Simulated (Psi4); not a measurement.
**GaSiH7O (SMILES [SiH3][OH+][GaH3-]): MP2/6-31G(d) (spherical functions)**

What is the energy change on altering one bond length of GaSiH7O at MP2/6-31G* (spherical functions)? 

The results are computed with Psi4 1.11.

1 further run of the same task is left out (set aside as unsound or not needed). Runs told in other sessions of the task aren't counted.

## Step 1: The molecule

GaSiH7O: 10 atoms, total charge 0, spin state singlet. SMILES: `[SiH3][OH+][GaH3-]`. The shape is that of a PBE0-D4/def2-TZVP optimisation.

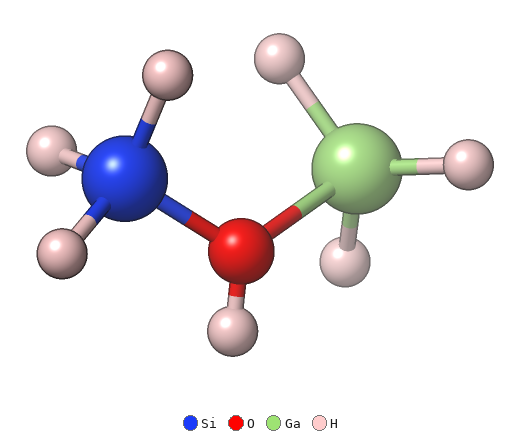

The structure, seen from a chosen angle (silicon blue, oxygen red, gallium green, hydrogen pink).

## Step 2: A single-point energy at MP2/6-31G(d) (spherical functions)

File run.py:

```python
import psi4

psi4.set_memory('2200 MB')
psi4.set_num_threads(1)
psi4.core.set_output_file('psi4.out', False)

geom = psi4.geometry("""
0 1
Si
O 1 1.685497
Ga 2 2.176108 1 118.05296
H 1 1.484657 2 106.72622 3 -179.80058
H 1 1.479904 4 109.95331 2 119.88182
H 1 1.474754 5 111.98742 4 -124.69543
H 2 0.960275 1 117.65245 6 159.7671
H 3 1.57141 2 100.05588 7 -100.06767
H 3 1.582853 8 118.89619 2 98.21709
H 3 1.578095 8 119.62106 9 159.35152
units angstrom
symmetry c1
""")

psi4.set_options({
    'basis': '6-31G*',
    'puream': True,
    'e_convergence': 1e-09,
    'd_convergence': 1e-08,
    'scf_type': 'pk',
    'num_frozen_docc': 15,
    'mp2_type': 'conv',
})

e_tot, wfn = psi4.energy('mp2', return_wfn=True)
print(f'total energy {e_tot:.8f} hartree = {e_tot * 27.211386:.5f} eV')
```

The run is started by

```bash
$ python run.py
```

psi4.out:

```text
=> Loading Basis Set <=

    Name: 6-31G*
    Role: ORBITAL
    Keyword: BASIS

         ---------------------------------------------------------
                                   SCF
                              RHF Reference
                        1 Threads,   2098 MiB Core
         ---------------------------------------------------------

  ==> Geometry <==

    Molecular point group: c1
    Full point group: C1

    Geometry (in Angstrom), charge = 0, multiplicity = 1:

       Center              X                  Y                   Z               Mass
    ------------   -----------------  -----------------  -----------------  -----------------
         SI           0.004671966137     1.149916535311    -1.857678375646    27.976926534650
         O            0.004671966137     1.149916535311    -0.172181375646    15.994914619570
         GA           0.004671966137    -0.770527653357     0.851215002045    68.925573500000
         H            0.009620729525     2.571750408442    -2.284960898819     1.007825032230
         H           -1.203829641261     0.471004035566    -2.376058093443     1.007825032230
         H            1.242750575625     0.457285429612    -2.260571498773     1.007825032230
         H           -0.548224807375     1.796299620393     0.273489064013     1.007825032230
         H            1.366447233152    -0.667207890902     1.628532528498     1.007825032230
         H           -0.037439112864    -1.568342859864    -0.515218740549     1.007825032230
         H           -1.352682584843    -0.535436531745     1.621088119188     1.007825032230

  Running in c1 symmetry.

  Rotational constants: A =      0.61251  B =      0.06293  C =      0.05990 [cm^-1]
  Rotational constants: A =  18362.65266  B =   1886.59173  C =   1795.78088 [MHz]
  Nuclear repulsion =  256.165784262817851

  Charge       = 0
  Multiplicity = 1
  Electrons    = 60
  Nalpha       = 30
  Nbeta        = 30

  ==> Algorithm <==

  SCF Algorithm Type is PK.
  DIIS enabled.
  MOM disabled.
  Fractional occupation disabled.
  Guess Type is SAD.
  Energy threshold   = 1.00e-09
  Density threshold  = 1.00e-08
  Integral threshold = 1.00e-12

  ==> Primary Basis <==

  Basis Set: 6-31G*
    Blend: 6-31G*
    Number of shells: 40
    Number of basis functions: 78
    Number of Cartesian functions: 83
    Spherical Harmonics?: true
    Max angular momentum: 2

  ==> Integral Setup <==

  Using in-core PK algorithm.
   Calculation information:
      Number of atoms:                  10
      Number of AO shells:              40
      Number of primitives:            113
      Number of atomic orbitals:        83
      Number of basis functions:        78

      Integral cutoff                 1.00e-12
      Number of threads:                 1

  Performing in-core PK
  Using 9495642 doubles for integral storage.
  We computed 297171 shell quartets total.
  Whereas there are 336610 unique shell quartets.

  ==> DiskJK: Disk-Based J/K Matrices <==

    J tasked:                  Yes
    K tasked:                  Yes
    wK tasked:                  No
    Memory [MiB]:             1573
    Schwarz Cutoff:          1E-12

  Minimum eigenvalue in the overlap matrix is 1.8661231488E-02.
  Reciprocal condition number of the overlap matrix is 4.0488672518E-03.
    Using symmetric orthogonalization.

  ==> Pre-Iterations <==

  SCF Guess: Superposition of Atomic Densities via on-the-fly atomic UHF (no occupation information).

   -------------------------
    Irrep   Nso     Nmo
   -------------------------
     A         78      78
   -------------------------
    Total      78      78
   -------------------------

  ==> Iterations <==

                        Total Energy        Delta E     RMS |[F,P]|

   @RHF iter SAD: -2285.95187382775021   -2.28595e+03   0.00000e+00
   @RHF iter   1: -2289.24600807315073   -3.29413e+00   3.30988e-02 ADIIS/DIIS
   @RHF iter   2: -2289.46665652878528   -2.20648e-01   3.56398e-02 ADIIS/DIIS
   @RHF iter   3: -2290.80843155559796   -1.34178e+00   2.12499e-03 ADIIS/DIIS
   @RHF iter   4: -2290.81839257176853   -9.96102e-03   2.81888e-04 ADIIS/DIIS
   @RHF iter   5: -2290.81872350161302   -3.30930e-04   1.07414e-04 ADIIS/DIIS
   @RHF iter   6: -2290.81876196028861   -3.84587e-05   2.21361e-05 DIIS
   @RHF iter   7: -2290.81876454946723   -2.58918e-06   5.14808e-06 DIIS
   @RHF iter   8: -2290.81876473494231   -1.85475e-07   9.27985e-07 DIIS
   @RHF iter   9: -2290.81876474198089   -7.03858e-09   2.03973e-07 DIIS
   @RHF iter  10: -2290.81876474236833   -3.87445e-10   3.82365e-08 DIIS
   @RHF iter  11: -2290.81876474238015   -1.18234e-11   9.87035e-09 DIIS
  Energy and wave function converged.

  ==> Post-Iterations <==

    Orbital Energies [Eh]
    ---------------------

    Doubly Occupied:

       1A   -378.801879     2A    -68.817130     3A    -48.179333
       4A    -42.510560     5A    -42.508224     6A    -42.508122
       7A    -20.623846     8A     -6.388290     9A     -6.175325
      10A     -4.482518    11A     -4.477588    12A     -4.477320
      13A     -4.281934    14A     -4.280625    15A     -4.280299
      16A     -1.402278    17A     -1.173627    18A     -1.167701
      19A     -1.167610    20A     -1.164053    21A     -1.163814
      22A     -0.804469    23A     -0.707748    24A     -0.638655
      25A     -0.603751    26A     -0.530844    27A     -0.504769
      28A     -0.490772    29A     -0.399770    30A     -0.395211

    Virtual:

      31A      0.084106    32A      0.131373    33A      0.155335
      34A      0.166750    35A      0.176703    36A      0.186522
      37A      0.197329    38A      0.247288    39A      0.285399
      40A      0.306536    41A      0.327558    42A      0.344525
      43A      0.348069    44A      0.362748    45A      0.396371
      46A      0.405125    47A      0.517300    48A      0.602459
      49A      0.658870    50A      0.753546    51A      0.755771
      52A      0.773308    53A      0.782093    54A      0.834576
      55A      0.842171    56A      0.881114    57A      1.016027
      58A      1.169863    59A      1.252695    60A      1.308875
      61A      1.329008    62A      1.374336    63A      1.389175
      64A      1.409679    65A      1.433145    66A      1.488626
      67A      1.580851    68A      1.797667    69A      2.079773
      70A      2.131966    71A      2.265463    72A      2.699220
      73A      2.860976    74A      3.344673    75A      3.373265
      76A      3.417770    77A      3.426574    78A      3.454561

    Final Occupation by Irrep:
              A
    DOCC [    30 ]
    NA   [    30 ]
    NB   [    30 ]

  @RHF Final Energy: -2290.81876474238015

   => Energetics <=

    Nuclear Repulsion Energy =            256.1657842628178514
    One-Electron Energy =               -3703.7529659667607120
    Two-Electron Energy =                1156.7684169615627070
    Total Energy =                      -2290.8187647423801536

Computation Completed

Properties will be evaluated at   0.000000,   0.000000,   0.000000 [a0]

Properties computed using the SCF density matrix

 Multipole Moments:

 ------------------------------------------------------------------------------------
     Multipole            Electronic (a.u.)      Nuclear  (a.u.)        Total (a.u.)
 ------------------------------------------------------------------------------------

 L = 1.  Multiply by 2.5417464519 to convert [e a0] to [Debye]
 Dipole X            :          0.1721930           -0.5210795           -0.3488865
 Dipole Y            :         -6.1777873            7.4401517            1.2623644
 Dipole Z            :          8.5012056           -9.2804123           -0.7792068
 Magnitude           :                                                    1.5239583

 ------------------------------------------------------------------------------------

	total time  =          1 seconds =       0.02 minutes
 MINTS: Wrapper to libmints.

   Calculation information:
      Number of threads:                 1
      Number of atoms:                  10
      Number of AO shells:              40
      Number of SO shells:              40
      Number of primitives:            113
      Number of atomic orbitals:        83
      Number of basis functions:        78

      Number of irreps:                  1
      Integral cutoff                 1.00e-12
      Number of functions per irrep: [  78 ]

 OEINTS: Overlap, kinetic, potential, dipole, and quadrupole integrals
         stored in file 35.

      Computing two-electron integrals...done
      Computed 3194790 non-zero two-electron integrals.
        Stored in file 33.

  Module OCC Options:
  ----------------------------------------------------------------------------
  ACTIVE                        => (empty)
  BASIS_RELATIVISTIC            => (empty)
  BENCH                         => (empty)
  CACHELEVEL                    => (empty)
  CCL_ENERGY                    => (empty)
  CC_MAXITER                    => (empty)
  CC_TYPE                       => (empty)
  CEPA_OS_SCALE                 => (empty)
  CEPA_SOS_SCALE                => (empty)
  CEPA_SS_SCALE                 => (empty)
  CEPA_TYPE                     => (empty)
  CI_TYPE                       => (empty)
  CUBEPROP_BASIS_FUNCTIONS      => (empty)
  CUBEPROP_FILEPATH             => (empty)
  CUBEPROP_ISOCONTOUR_THRESHOLD => (empty)
  CUBEPROP_ORBITALS             => (empty)
  CUBEPROP_TASKS                => (empty)
  CUBIC_BASIS_TOLERANCE         => (empty)
  CUBIC_BLOCK_MAX_POINTS        => (empty)
  CUBIC_GRID_OVERAGE            => (empty)
  CUBIC_GRID_SPACING            => (empty)
  CUTOFF                        => (empty)
  DDX                           => (empty)
  DEBUG                         => (empty)
  DERTYPE                       => (empty)
  DF_BASIS_CC                   => (empty)
  DIE_IF_NOT_CONVERGED          => (empty)
  DIIS_MAX_VECS                 => (empty)
  DIIS_MIN_VECS                 => (empty)
  DKH_ORDER                     => (empty)
  DOCC                          => (empty)
  DO_DIIS                       => (empty)
  DO_LEVEL_SHIFT                => (empty)
  DO_SCS                        => (empty)
  DO_SOS                        => (empty)
  E3_SCALE                      => (empty)
  EA_POLES                      => (empty)
  EKT_EA                        => (empty)
  EKT_IP                        => (empty)
  EP_EA_POLES                   => (empty)
  EP_IP_POLES                   => (empty)
  EP_MAXITER                    => (empty)
  EXTERNAL_POTENTIAL_SYMMETRY   => (empty)
  E_CONVERGENCE                 => 1e-09           !
  FREEZE_CORE                   => (empty)
  FREEZE_CORE_POLICY            => (empty)
  FROZEN_DOCC                   => (empty)
  FROZEN_UOCC                   => (empty)
  INTEGRAL_PACKAGE              => (empty)
  IP_POLES                      => (empty)
  LEVEL_SHIFT                   => (empty)
  LITERAL_CFOUR                 => (empty)
  LS_THC_BASIS_TOLERANCE        => (empty)
  LS_THC_DF                     => (empty)
  LS_THC_PRUNING_SCHEME         => (empty)
  LS_THC_RADIAL_POINTS          => (empty)
  LS_THC_SPHERICAL_POINTS       => (empty)
  LS_THC_S_EPSILON              => (empty)
  LS_THC_WEIGHTS_TOLERANCE      => (empty)
  MAT_NUM_COLUMN_PRINT          => (empty)
  MAX_MOGRAD_CONVERGENCE        => (empty)
  MAX_RADIAL_MOMENT             => (empty)
  MBIS_D_CONVERGENCE            => (empty)
  MBIS_MAXITER                  => (empty)
  MBIS_PRUNING_SCHEME           => (empty)
  MBIS_RADIAL_POINTS            => (empty)
  MBIS_SPHERICAL_POINTS         => (empty)
  MOGRAD_DAMPING                => (empty)
  MOLDEN_WITH_VIRTUAL           => (empty)
  MO_MAXITER                    => (empty)
  MO_READ                       => (empty)
  MO_STEP_MAX                   => (empty)
  MO_WRITE                      => (empty)
  MP2_OS_SCALE                  => (empty)
  MP2_SOS_SCALE                 => (empty)
  MP2_SOS_SCALE2                => (empty)
  MP2_SS_SCALE                  => (empty)
  MP2_TYPE                      => CONV            !
  MP_TYPE                       => (empty)
  NAT_ORBS                      => (empty)
  NUM_FROZEN_DOCC               => 15              !
  NUM_FROZEN_UOCC               => (empty)
  NUM_GPUS                      => (empty)
  OCC_ORBS_PRINT                => (empty)
  OEPROP                        => (empty)
  OPT_METHOD                    => (empty)
  ORBITAL_OPTIMIZER_PACKAGE     => (empty)
  ORB_OPT                       => FALSE           !
  ORB_RESP_SOLVER               => (empty)
  ORTH_TYPE                     => (empty)
  OS_SCALE                      => (empty)
  PARENT_SYMMETRY               => (empty)
  PCG_BETA_TYPE                 => (empty)
  PCG_CONVERGENCE               => (empty)
  PCG_MAXITER                   => (empty)
  PCM                           => (empty)
  PE                            => (empty)
  PRINT                         => (empty)
  PRINT_NOONS                   => (empty)
  PROPERTIES                    => (empty)
  PROPERTIES_ORIGIN             => (empty)
  PUREAM                        => TRUE            !
  QC_MODULE                     => (empty)
  RAS1                          => (empty)
  RAS2                          => (empty)
  RAS3                          => (empty)
  RAS4                          => (empty)
  RELATIVISTIC                  => (empty)
  RELAXED                       => (empty)
  REMP_A                        => (empty)
  RESTRICTED_DOCC               => (empty)
  RESTRICTED_UOCC               => (empty)
  RMS_MOGRAD_CONVERGENCE        => (empty)
  R_CONVERGENCE                 => (empty)
  SCF_TYPE                      => PK              !
  SCREENING                     => (empty)
  SCS_TYPE                      => (empty)
  SOCC                          => (empty)
  SOS_TYPE                      => (empty)
  SPIN_SCALE_TYPE               => NONE            !
  SS_SCALE                      => (empty)
  SYMMETRIZE                    => (empty)
  TPDM_ABCD_TYPE                => (empty)
  WFN                           => (empty)
  WFN_TYPE                      => OMP2            !
  WRITER_FILE_LABEL             => (empty)
  ZORA_BASIS_TOLERANCE          => (empty)
  ZORA_NR_DEBUG                 => (empty)
  ZORA_PRUNING_SCHEME           => (empty)
  ZORA_RADIAL_POINTS            => (empty)
  ZORA_SPHERICAL_POINTS         => (empty)

 ==============================================================================
 ==============================================================================
 ==============================================================================

                             MP2

 ==============================================================================
 ==============================================================================
 ==============================================================================

	MO spaces per irreps...

	IRREP   FC    OCC   VIR  FV
	==============================
	   A    15    15    48    0
	==============================

	Memory is   2200 MB
	Cost of iabc is     24 MB
	Cost of abcd is     40 MB
	Switching to the incore algorithm for iabc..
	Switching to the incore algorithm for abcd..

	Computing MP2 energy using SCF MOs (Canonical MP2)...
	==============================================================================
	Nuclear Repulsion Energy (a.u.)    :   256.16578426281785
	SCF Energy (a.u.)                  : -2290.81876474238015
	REF Energy (a.u.)                  : -2290.81876474238015
	Alpha-Alpha Contribution (a.u.)    :    -0.06807175831572
	Alpha-Beta Contribution (a.u.)     :    -0.36901745738136
	Beta-Beta Contribution (a.u.)      :    -0.06807175831572
	Scaled_SS Correlation Energy (a.u.):    -0.04538117221048
	Scaled_OS Correlation Energy (a.u.):    -0.44282094885763
	SCS-MP2 Total Energy (a.u.)        : -2291.30696686344891
	SOS-MP2 Total Energy (a.u.)        : -2291.26158569123800
	SCSN-MP2 Total Energy (a.u.)       : -2291.05837733165117
	SCS-MP2-VDW Total Energy (a.u.)    : -2291.35917884614355
	SOS-PI-MP2 Total Energy (a.u.)     : -2291.33538918271415
	MP2 Correlation Energy (a.u.)      :    -0.50516097401279
	MP2 Total Energy (a.u.)            : -2291.32392571639275
	==============================================================================

	total time  =          0 seconds =       0.00 minutes
```

The script printed:

```text
total energy -2291.32392572 hartree = -62350.09979 eV
```

It took 3.3 s on 1 thread of AMD EPYC 9R45 (Zen 5), shared host; peak memory 0.34 GiB.

(Part 1 of 2 ends here.)
